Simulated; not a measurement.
# B3LYP/6-31G(d) (Cartesian functions) run of CHBr3 (SMILES BrC(Br)Br)

Aim: the vertical ionisation energy of CHBr3 at B3LYP/6-31G* (Cartesian functions), from 2 runs. 

Program for the calculation: unnamed code.

48 further runs of the same task are left out: 2 that didn't finish, 46 set aside as unsound or not needed. Runs told in other sessions of the task aren't counted.

**1. The system as given**

CHBr3 has 5 atoms, charge 0, and is taken as a singlet. As SMILES, `BrC(Br)Br`. The coordinates come from a PBE0-D4/def2-TZVP relaxation.

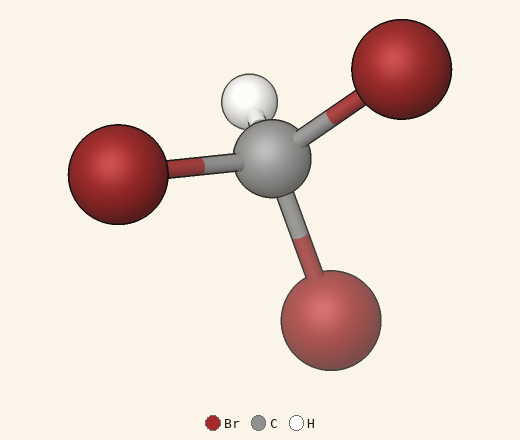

Viewed from a chosen angle; bromine red, carbon grey, hydrogen white.

**2. The energy at B3LYP/6-31G(d) (Cartesian functions)**

Input file input.yaml:

```yaml
crystal:
  periodic: [false, false, false]
  atoms:
    - {symbol: Br, position_ang: [-0.678530, 0.301690, 1.738170]}
    - {symbol: C, position_ang: [0.069950, 0.097560, -0.020620]}
    - {symbol: Br, position_ang: [1.208400, -1.447050, -0.136140]}
    - {symbol: Br, position_ang: [-1.291550, 0.082940, -1.377570]}
    - {symbol: H, position_ang: [0.691730, 0.964850, -0.203840]}
basis:
  gaussian:
    orbitals: "6-31G*"
total_charge: 0
hamiltonian:
  xc: {name: B3LYP}
accuracy: high
output: {orbitals: {seedname: orbitals}}
```

Run with:

```console
$ dft run input.yaml --threads 1 --pin off --max-ram 3480MiB --events-out events.jsonl --progress --plain --runs-dir runs
```

Standard output:

```text
Warning: RAYON_NUM_THREADS=1 ignored (pool sized by the plan → 1); use --threads N
Functional definition: B3LYP
  name "B3LYP"
  parameter a0 = 0.2
  parameter ax = 0.72
  parameter ac = 0.81
  exchange = (1 - a0 - ax)*slater_x + ax*b88_x + a0*exact_x
  correlation = (1 - ac)*vwn_rpa_c + ac*lyp_c
2217 factors; integrals over basis functions are off by at most 4.8e-9 eV
mean field evaluation 1: about -211169.1098 eV, gradient 1.2e1 eV
mean field evaluation 2: about -211169.1412 eV, gradient 1.1e1 eV
mean field evaluation 4: about -211169.3883 eV, gradient 2.8e-1 eV
mean field evaluation 8: about -211169.4341 eV, gradient 2.0e-2 eV
mean field evaluation 16: about -211169.4341 eV, gradient 4.4e-6 eV
mean field -211169.43405756 eV, -7760.3335658321 hartree, gradient 6.2e-8 eV, S^2 0.000000; 0 other end points of the search recorded, 0 dependent functions left out
reference -211169.43409190 eV, -7760.3335670940 hartree; 56, 56 occupied and 66, 66 virtual orbitals, 2217 factors
Total energy: -211169.43409190 eV, -7760.3335670940 hartree
```

Wall time 16 s (1 thread of Arm Neoverse V2, shared host); peak memory 0.55 GiB.

**3. The doublet cation at the same level**

Input file in.yaml:

```yaml
crystal:
  periodic: [false, false, false]
  atoms:
    - {symbol: Br, position_ang: [-0.678530, 0.301690, 1.738170]}
    - {symbol: C, position_ang: [0.069950, 0.097560, -0.020620]}
    - {symbol: Br, position_ang: [1.208400, -1.447050, -0.136140]}
    - {symbol: Br, position_ang: [-1.291550, 0.082940, -1.377570]}
    - {symbol: H, position_ang: [0.691730, 0.964850, -0.203840]}
basis:
  gaussian:
    orbitals: "6-31G*"
accuracy: high
output:
  orbitals: {seedname: orbitals}
total_charge: 1
magnetization:
  spin_polarized: true
  initial_magnetization: 1
hamiltonian:
  xc: {name: B3LYP}
```

Run with:

```console
$ dft run in.yaml --threads 1 --pin off --max-ram 3480MiB --events-out events.jsonl --progress --plain --runs-dir runs
```

Standard output:

```text
Warning: RAYON_NUM_THREADS=1 ignored (pool sized by the plan → 1); use --threads N
Functional definition: B3LYP
  name "B3LYP"
  parameter a0 = 0.2
  parameter ax = 0.72
  parameter ac = 0.81
  exchange = (1 - a0 - ax)*slater_x + ax*b88_x + a0*exact_x
  correlation = (1 - ac)*vwn_rpa_c + ac*lyp_c
2215 factors; integrals over basis functions are off by at most 4.8e-9 eV
mean field evaluation 1: about -211156.6003 eV, gradient 2.4e1 eV
mean field evaluation 2: about -211150.7147 eV, gradient 4.0e1 eV
mean field evaluation 4: about -211159.3472 eV, gradient 1.3e0 eV
mean field evaluation 8: about -211159.3960 eV, gradient 1.4e-1 eV
mean field evaluation 16: about -211159.3961 eV, gradient 2.1e-4 eV
mean field evaluation 32: about -211158.7668 eV, gradient 4.1e0 eV
mean field -211159.39607916 eV, -7759.9646769296 hartree, gradient 8.6e-8 eV, S^2 0.752444; 7 other end points of the search recorded, 0 dependent functions left out
reference -211159.39611426 eV, -7759.9646782196 hartree; 56, 55 occupied and 66, 67 virtual orbitals, 2215 factors
Total energy: -211159.39611426 eV, -7759.9646782196 hartree
```

Run time: 57 s. Hardware: 1 thread of Arm Neoverse V2, shared host; peak memory 0.9 GiB.

**4. Results**

Level: B3LYP/6-31G* (Cartesian functions).

| quantity | value |
| --- | --- |
| singlet CHBr3: total energy | -7760.33357 Eh |
| singlet CHBr3: HOMO energy | -7.79 eV |
| singlet CHBr3: LUMO energy | -2.06 eV |
| singlet CHBr3: HOMO–LUMO gap | 5.73 eV |
| doublet cation: total energy | -7759.96468 Eh |
| doublet cation: HOMO energy (highest over α and β) | -13.88 eV |
| doublet cation: LUMO energy (lowest over α and β) | -12.29 eV |
| doublet cation: ⟨S²⟩ | 0.752 |
| vertical ionisation energy (to the doublet cation) | 10.038 eV |

The vertical ionisation energy comes to 10.04 eV (969 kJ/mol). The negative HOMO energy of the first species, 7.79 eV, lies 2.24 eV below that difference.
